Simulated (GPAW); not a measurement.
**A C chain with a Zn atom on top of one atom: transmission at several levels**

Wanted: the zero-bias transmission of a C chain with a Zn atom on top of one atom on a ladder of levels, with run times.

Method: GPAW LCAO, PAW setups; Landauer transmission from Green's functions with principal layers (ASE), zero bias, in GPAW 26.7.0.

## 1. Set-up

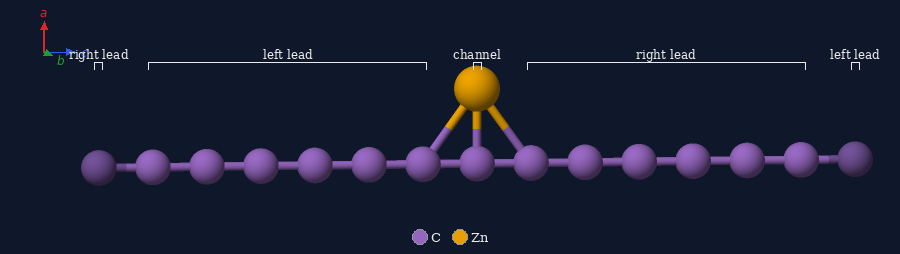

The cell as given, from the side, with the c axis across the page (carbon purple, zinc orange). Some periodic images of atoms are drawn too.

The cell holds 14 atoms: 13 C and 1 Zn. Cell: a = 9.000 Å, b = 9.000 Å, c = 16.640 Å, α = 90.0°, β = 90.0°, γ = 90.0°. Regions: left lead, 6 atoms (6 C); channel, 2 atoms (1 C and 1 Zn); right lead, 6 atoms (6 C). Vacuum lies along a and b. The structure is stacked along c, and the current runs across the ab planes.

## 2. GPAW, dzp

The script solves lead and junction separately, takes H and S in the orbital basis, and joins semi-infinite leads through their self-energies; the dzp basis is the working standard.

The input, run.py:

```python
import json
import numpy as np
from ase import Atoms
from ase.transport.calculators import TransportCalculator
from gpaw import GPAW, FermiDirac
from gpaw.lcao.tools import get_lcao_hamiltonian
from scipy.linalg import eigh

# The junction with lead layers at both ends, along the third cell vector
device = Atoms(
    ['C', 'C', 'C', 'C', 'C', 'C', 'C', 'Zn', 'C', 'C', 'C', 'C', 'C', 'C'],
    positions=[
        [4.50000, 4.50000, 0.64000],
        [4.50000, 4.50000, 1.92000],
        [4.50000, 4.50000, 3.20000],
        [4.50000, 4.50000, 4.48000],
        [4.50000, 4.50000, 5.76000],
        [4.50000, 4.50000, 7.04000],
        [4.50000, 4.50000, 8.32000],
        [6.25900, 4.50000, 8.32000],
        [4.50000, 4.50000, 9.60000],
        [4.50000, 4.50000, 10.88000],
        [4.50000, 4.50000, 12.16000],
        [4.50000, 4.50000, 13.44000],
        [4.50000, 4.50000, 14.72000],
        [4.50000, 4.50000, 16.00000]],
    cell=[[9.0, 0.0, 0.0], [0.0, 9.0, 0.0], [0.0, 0.0, 16.64]],
    pbc=True)

# One principal layer of the lead: the first 4 atoms of the device
lead = Atoms(
    ['C', 'C', 'C', 'C'],
    positions=[
        [4.50000, 4.50000, 0.64000],
        [4.50000, 4.50000, 1.92000],
        [4.50000, 4.50000, 3.20000],
        [4.50000, 4.50000, 4.48000]],
    cell=[[9.0, 0.0, 0.0], [0.0, 9.0, 0.0], [0.0, 0.0, 5.12]],
    pbc=True)

settings = dict(mode='lcao', basis='dzp', xc='PBE', h=0.2,
                occupations=FermiDirac(0.1), maxiter=250,
                mixer=dict(beta=0.1, nmaxold=8, weight=100.0),
                convergence=dict(density=0.0001))
energies = np.arange(-2, 2 + 1e-9, 0.05)
eta = 0.0001
n1, n2 = 1, 1
# k and -k transmit alike, so half of the mesh across the current serves
mesh = [(i, j) for i in range(n1) for j in range(n2) if (i, j) <= (-i % n1, -j % n2)]
weights = np.array([1 if (i, j) == (-i % n1, -j % n2) else 2 for i, j in mesh]) / (n1 * n2)

# [... helper functions left out ...]
fermi_lead = ground_state(lead, (1, 1, 22), 'lead.txt')
fermi_device = ground_state(device, (1, 1, 5), 'device.txt')
# [... loop over the mesh left out, but for ...]
        # Shift the lead onto the potential of the device's first layer
        shift = ((H[:, 0, 0] - H0[:, 0, 0]) / S0[0, 0]).real.mean()
# [...]
kT = 8.617333e-5 * 200
bias = [0.1, 0.2, 0.5, 1.0, 1.5, 2.0]
# [... integrals and printing left out ...]
```

Command:

```console
OMP_NUM_THREADS=1 OPENBLAS_NUM_THREADS=1 python run.py
```

Output:

```text
basis functions: device 190, principal layer 52
Fermi level: lead -4.2215 eV, device -3.7164 eV; lead shifted by -0.0690 eV
largest coupling past the next layer 1.03e-04 eV, largest misfit of the first layer 0.076 eV
  E-E_F (eV)   T (one spin)  [channel counts left out]
    -2.000    1.9896e+00
    -1.950    1.9899e+00
    -1.900    1.9901e+00
    -1.850    1.9904e+00
    -1.800    1.9906e+00
    -1.750    1.9908e+00
    -1.700    1.9910e+00
    -1.650    1.9912e+00
    -1.600    1.9913e+00
    -1.550    1.9914e+00
    -1.500    1.9915e+00
    -1.450    1.9916e+00
    -1.400    1.9916e+00
    -1.350    1.9917e+00
    -1.300    1.9916e+00
    -1.250    1.9916e+00
[...]
1.650    1.9919e+00
     1.700    1.9920e+00
     1.750    1.9920e+00
     1.800    1.9920e+00
     1.850    1.9920e+00
     1.900    1.9920e+00
     1.950    1.9920e+00
     2.000    1.9920e+00
conductance at 200 K: 1.2417 G0 a cell; thermopower -14.8 uV/K
current from the zero-bias T(E) at 0.1 V: 9.9452 uA
current from the zero-bias T(E) at 0.2 V: 21.435 uA
current from the zero-bias T(E) at 0.5 V: 63.615 uA
current from the zero-bias T(E) at 1.0 V: 139.47 uA
current from the zero-bias T(E) at 1.5 V: 216.28 uA
current from the zero-bias T(E) at 2.0 V: 293.31 uA
```

Run time: 27 s. Hardware: 1 thread of Arm Neoverse V1, shared host; peak memory 0.58 GiB.

Numbers from this step:

```yaml
conductance: 1.242 G₀
thermopower: -14.80 μV/K
largest_coupling_past_the_next_principal_layer: 1.03e-4 eV
largest_misfit_of_the_first_principal_layer: 0.07622 eV
shift_that_aligns_the_lead: -0.06902 eV
basis_functions_of_the_junction: 190
basis_functions_of_a_principal_layer: 52
transmission_at_the_fermi_level_one_spin: 1.164
```

One spin. Table of transmission, zone mean by energy, zero at the Fermi level:

```csv
energy (eV),"transmission, zone mean"
-2.0000,1.99
-1.7500,1.99
-1.5000,1.99
-1.2500,1.99
-1.0000,1.99
-0.7500,1.99
-0.5000,1.98
-0.2500,1.91
0.0000,1.16
0.2500,1.94
0.5000,1.98
0.7500,1.99
1.0000,1.99
1.2500,1.99
1.5000,1.99
1.7500,1.99
2.0000,1.99
```

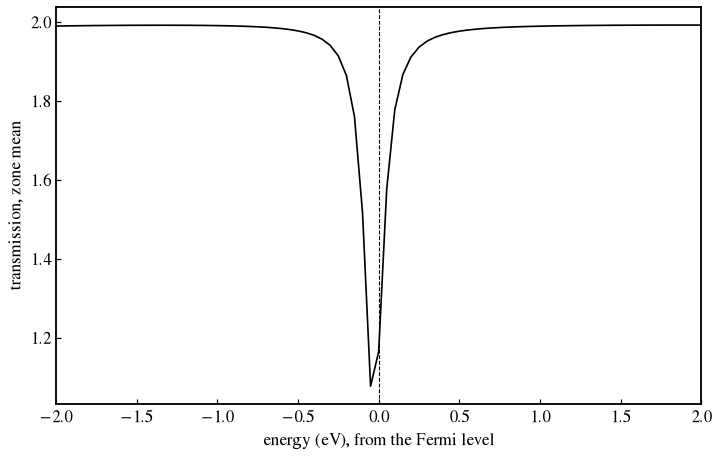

Transmission, zone mean against energy.

Not self-consistent under bias; the bias window is split evenly. Table of current through one cell, from the zero-bias transmission by bias:

```csv
bias (V),"current through one cell, from the zero-bias transmission (μA)"
0.100,9.95
0.200,21.4
0.500,63.6
1.000,139
1.500,216
2.000,293
```

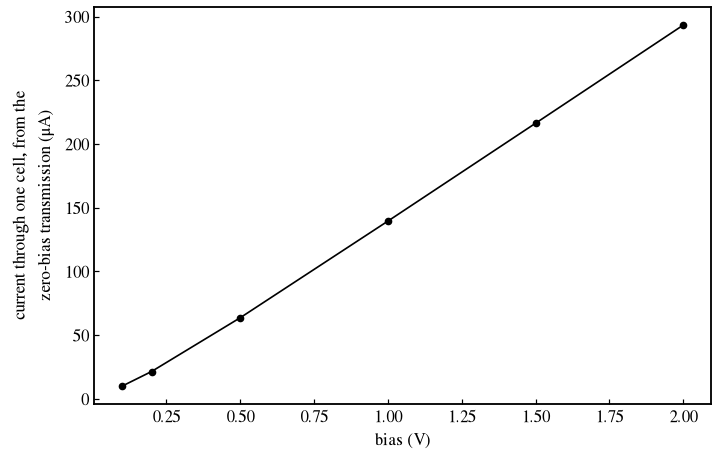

Current through one cell, from the zero-bias transmission, plotted against bias.

The transmission of the three most open eigenchannels by energy, zero at the Fermi level:

```csv
energy (eV),channel 1,channel 2,channel 3
-2.000,0.997,0.992,0
-1.800,0.998,0.993,0
-1.600,0.998,0.993,0
-1.400,0.998,0.994,0
-1.200,0.998,0.993,0
-1.000,0.998,0.992,0
-0.800,0.998,0.990,0
-0.600,0.998,0.985,0
-0.400,0.998,0.968,0
-0.200,0.998,0.866,0
0.000,0.998,0.166,0
0.200,0.998,0.913,0
0.400,0.999,0.970,0
0.600,0.999,0.983,0
0.800,0.999,0.988,0
1.000,0.999,0.991,0
1.200,0.999,0.992,0
1.400,0.999,0.993,0
1.600,0.998,0.993,0
1.800,0.998,0.994,0
2.000,0.998,0.994,0
```

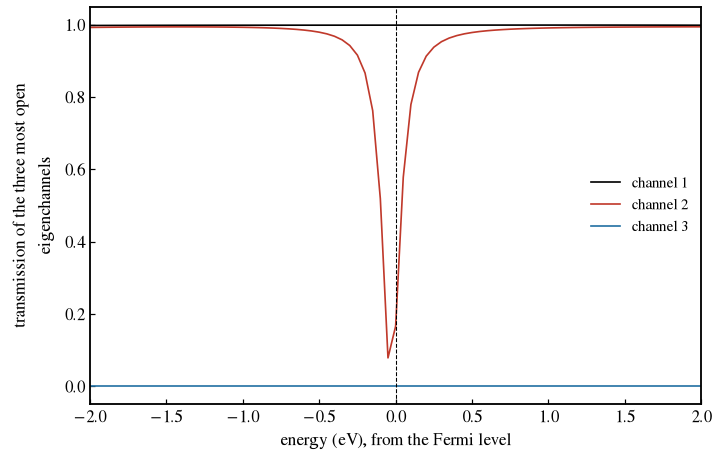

Transmission of the three most open eigenchannels against energy.

Couplings past the next layer reach 1.0e-4 eV, small enough to drop; the matrix elements of the cell's first layer differ from the bulk lead's by up to 0.076 eV. That layer keeps its own values in the calculation, and only beyond it is the lead taken as perfect. The Fermi levels of lead and junction count from different zeros of potential, one for each periodic cell; with both set to zero, the small remaining shift is what aligns them. By hand: G = 1.242 × 77.48 μS = 96.2 μS, a resistance of 10.4 kΩ; at 0.1 V a linear junction would pass 9.62 μA, and the integral over the bias window gives 9.95 μA. Mott's formula, S = -(π²/3)(k_B²T/e) d ln T/dE, has the prefactor 4.89 μV/K·eV at 200 K; T = 1.077 at -0.05 eV and 1.576 at 0.05 eV give a slope of 3.81 per eV and S = -18.6 μV/K, beside -14.8 μV/K from the thermal integral, which interpolates the same grid.

## 3. Single-zeta polarised basis

The second zeta is dropped, the polarisation orbitals stay.

run.py, as its differences from that of step 2:

```diff
@@ -40,3 +40,3 @@
 
-settings = dict(mode='lcao', basis='dzp', xc='PBE', h=0.2,
+settings = dict(mode='lcao', basis='szp(dzp)', xc='PBE', h=0.2,
                 occupations=FermiDirac(0.1), maxiter=250,
```

Output:

```text
basis functions: device 129, principal layer 36
Fermi level: lead -6.8417 eV, device -5.5731 eV; lead shifted by -0.0942 eV
largest coupling past the next layer 1.03e-04 eV, largest misfit of the first layer 0.212 eV
  E-E_F (eV)   T (one spin)  [channel counts left out]
    -2.000    1.9912e+00
    -1.950    1.9917e+00
    -1.900    1.9922e+00
    -1.850    1.9926e+00
    -1.800    1.9929e+00
    -1.750    1.9932e+00
    -1.700    1.9934e+00
    -1.650    1.9936e+00
    -1.600    1.9938e+00
    -1.550    1.9939e+00
    -1.500    1.9939e+00
    -1.450    1.9939e+00
    -1.400    1.9939e+00
    -1.350    1.9938e+00
    -1.300    1.9937e+00
    -1.250    1.9936e+00
[...]
1.650    1.9939e+00
     1.700    1.9940e+00
     1.750    1.9942e+00
     1.800    1.9943e+00
     1.850    1.9944e+00
     1.900    1.9945e+00
     1.950    1.9946e+00
     2.000    1.9947e+00
conductance at 200 K: 1.3519 G0 a cell; thermopower 19.8 uV/K
current from the zero-bias T(E) at 0.1 V: 10.569 uA
current from the zero-bias T(E) at 0.2 V: 21.998 uA
current from the zero-bias T(E) at 0.5 V: 63.609 uA
current from the zero-bias T(E) at 1.0 V: 139.38 uA
current from the zero-bias T(E) at 1.5 V: 216.21 uA
current from the zero-bias T(E) at 2.0 V: 293.28 uA
```

The job ended after 25 s (1 thread; peak memory 0.57 GiB).

Numbers from this step:

- conductance: 1.352 G₀
- thermopower: 19.80 μV/K
- largest misfit of the first principal layer: 0.2122 eV
- shift that aligns the lead: -0.09419 eV
- basis functions of the junction: 129
- basis functions of a principal layer: 36
- transmission at the Fermi level (one spin): 1.358

One spin. Table of transmission, zone mean by energy, zero at the Fermi level:

```csv
energy (eV),"transmission, zone mean"
-2.0000,1.99
-1.7500,1.99
-1.5000,1.99
-1.2500,1.99
-1.0000,1.99
-0.7500,1.99
-0.5000,1.98
-0.2500,1.95
0.0000,1.36
0.2500,1.89
0.5000,1.97
0.7500,1.99
1.0000,1.99
1.2500,1.99
1.5000,1.99
1.7500,1.99
2.0000,1.99
```

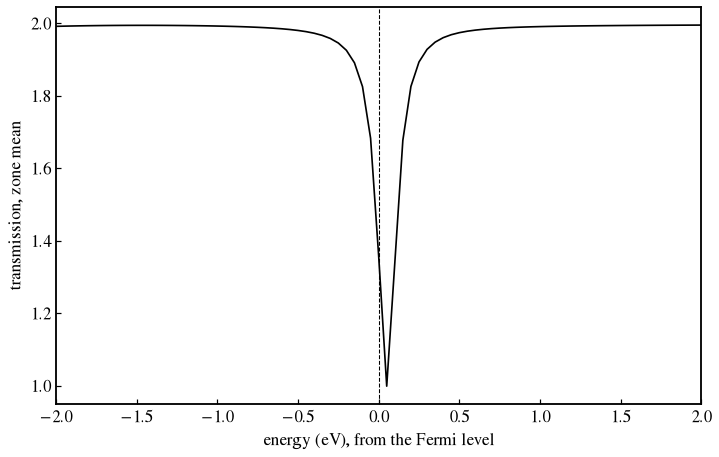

Transmission, zone mean against energy.

Not self-consistent under bias; the bias window is split evenly. Table of current through one cell, from the zero-bias transmission by bias:

```csv
bias (V),"current through one cell, from the zero-bias transmission (μA)"
0.100,10.6
0.200,22.0
0.500,63.6
1.000,139
1.500,216
2.000,293
```

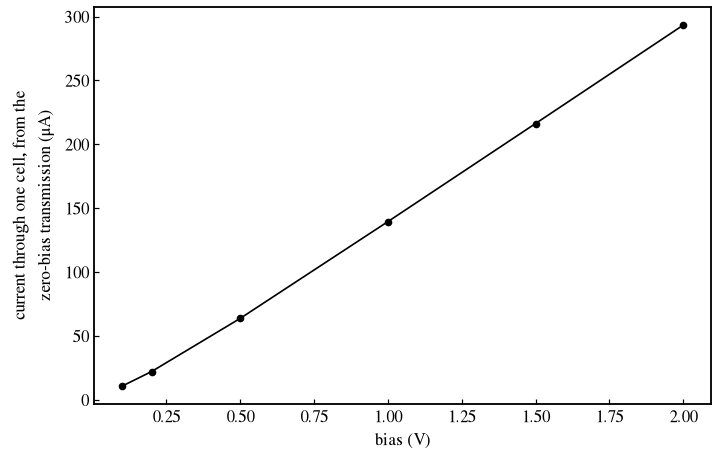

Current through one cell, from the zero-bias transmission, plotted against bias.

The transmission of the three most open eigenchannels by energy, zero at the Fermi level:

```csv
energy (eV),channel 1,channel 2,channel 3
-2.000,0.997,0.994,0
-1.500,0.998,0.996,0
-1.000,0.998,0.994,0
-0.500,0.998,0.982,0
0.000,0.998,0.360,0
0.500,0.998,0.976,0
1.000,0.999,0.992,0
1.500,0.999,0.995,0
2.000,0.999,0.996,0
```

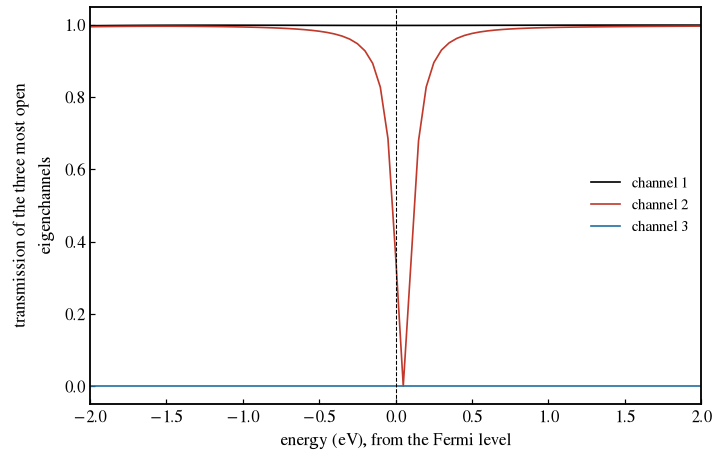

Transmission of the three most open eigenchannels against energy.

The conductance, 1.35 G₀, lies 8.9 % above that of the dzp run.

## 4. Minimal basis

The minimal basis is the cheapest rung: no second zeta and no polarisation.

run.py, as its differences from that of step 3:

```diff
@@ -40,3 +40,3 @@
 
-settings = dict(mode='lcao', basis='szp(dzp)', xc='PBE', h=0.2,
+settings = dict(mode='lcao', basis='sz(dzp)', xc='PBE', h=0.2,
                 occupations=FermiDirac(0.1), maxiter=250,
```

Output:

```text
basis functions: device 61, principal layer 16
Fermi level: lead -7.7027 eV, device -6.2325 eV; lead shifted by -0.1124 eV
largest coupling past the next layer 1.04e-04 eV, largest misfit of the first layer 0.178 eV
  E-E_F (eV)   T (one spin)  [channel counts left out]
    -2.000    1.9851e+00
    -1.950    1.9857e+00
    -1.900    1.9861e+00
[...]
1.950    1.9981e+00
     2.000    1.9982e+00
conductance at 200 K: 1.2505 G0 a cell; thermopower 16.74 uV/K
current from the zero-bias T(E) at 0.1 V: 9.7939 uA
current from the zero-bias T(E) at 0.2 V: 20.326 uA
current from the zero-bias T(E) at 0.5 V: 59.353 uA
current from the zero-bias T(E) at 1.0 V: 133.75 uA
current from the zero-bias T(E) at 1.5 V: 210.08 uA
current from the zero-bias T(E) at 2.0 V: 286.91 uA
```

Run time: 19 s. Hardware: 1 thread; peak memory 0.53 GiB.

Numbers from this step:

| Quantity | Value |
| --- | --- |
| conductance | 1.250 G₀ |
| thermopower | 16.74 μV/K |
| largest coupling past the next principal layer | 1.04e-4 eV |
| largest misfit of the first principal layer | 0.1784 eV |
| shift that aligns the lead | -0.1124 eV |
| basis functions of the junction | 61 |
| basis functions of a principal layer | 16 |
| transmission at the Fermi level (one spin) | 1.240 |

One spin. Table of transmission, zone mean by energy, zero at the Fermi level:

```csv
energy (eV),"transmission, zone mean"
-2.0000,1.99
-1.7500,1.99
-1.5000,1.99
-1.2500,1.98
-1.0000,1.98
-0.7500,1.97
-0.5000,1.95
-0.2500,1.88
0.0000,1.24
0.2500,1.83
0.5000,1.97
0.7500,1.99
1.0000,1.99
1.2500,2.00
1.5000,2.00
1.7500,2.00
2.0000,2.00
```

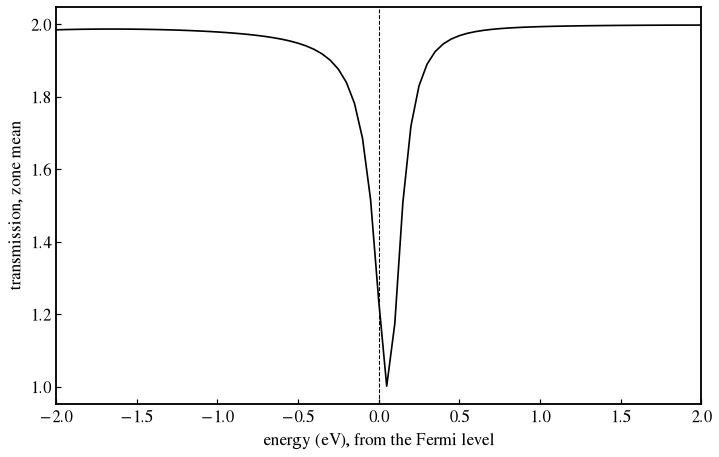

Transmission, zone mean, plotted against energy.

The conductance, 1.25 G₀, lies 0.7 % above that of the dzp run.

## 5. LDA in the dzp basis: xc = "LDA"

Back in the dzp basis, the functional changes from PBE to LDA, to set the spread between functionals beside that between bases.

run.py, as its differences from that of step 4:

```diff
@@ -40,3 +40,3 @@
 
-settings = dict(mode='lcao', basis='sz(dzp)', xc='PBE', h=0.2,
+settings = dict(mode='lcao', basis='dzp', xc='LDA', h=0.2,
                 occupations=FermiDirac(0.1), maxiter=250,
```

Output:

```text
basis functions: device 190, principal layer 52
Fermi level: lead -4.4526 eV, device -3.9703 eV; lead shifted by -0.0665 eV
largest coupling past the next layer 1.02e-04 eV, largest misfit of the first layer 0.068 eV
  E-E_F (eV)   T (one spin)  [channel counts left out]
    -2.000    1.9890e+00
    -1.950    1.9893e+00
    -1.900    1.9896e+00
[...]
1.950    1.9921e+00
     2.000    1.9920e+00
conductance at 200 K: 1.2521 G0 a cell; thermopower -15.62 uV/K
current from the zero-bias T(E) at 0.1 V: 9.9999 uA
current from the zero-bias T(E) at 0.2 V: 21.478 uA
current from the zero-bias T(E) at 0.5 V: 63.607 uA
current from the zero-bias T(E) at 1.0 V: 139.45 uA
current from the zero-bias T(E) at 1.5 V: 216.25 uA
current from the zero-bias T(E) at 2.0 V: 293.28 uA
```

It took 25 s on 1 thread; peak memory 0.57 GiB.

Numbers from this step:

| Property | Result |
| --- | --- |
| conductance | 1.252 G₀ |
| thermopower | -15.62 μV/K |
| largest coupling past the next principal layer | 1.02e-4 eV |
| largest misfit of the first principal layer | 0.06806 eV |
| shift that aligns the lead | -0.06654 eV |
| basis functions of the junction | 190 |
| basis functions of a principal layer | 52 |
| transmission at the Fermi level (one spin) | 1.184 |

The conductance, 1.25 G₀, lies 0.8 % above that of the dzp run.

## 6. All levels side by side

Times are for 1 thread of Arm Neoverse V1, shared host. The series side by side:

```csv
no.,run,conductance (G₀),time,memory (GiB)
1,dzp,1.242,27 s,0.58
2,szp,1.352,25 s,0.57
3,sz,1.250,19 s,0.53
4,dzp LDA,1.252,25 s,0.57
```

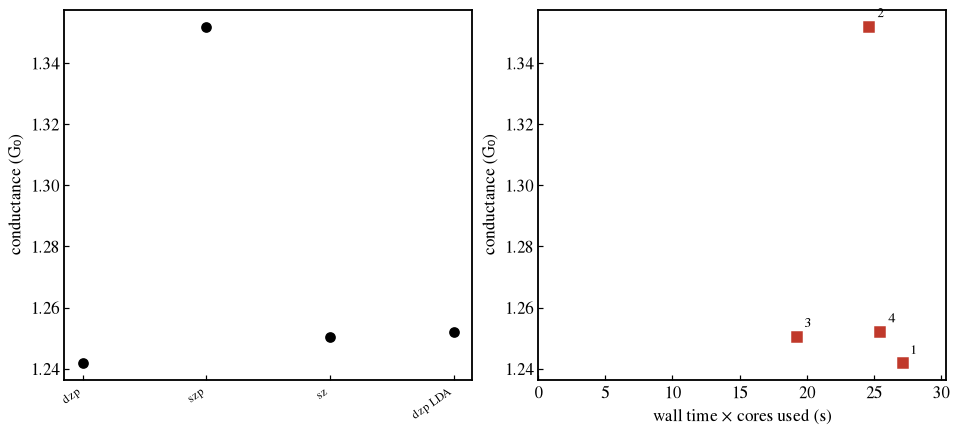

The series as plots; the last panel sets the first result against cost, with the runs numbered as in the table.

(Continued in part 2 of 2.)

[Logs are printed without paths, hosts, clocks, repeated set-up lines and the standing remarks that a program may print on its own settings, such as how far it seeks lower states.]

[Hosts, paths, dates, database ids (printed as entryN), source tags and the programs' standing remarks are cut or masked in the printed files.]
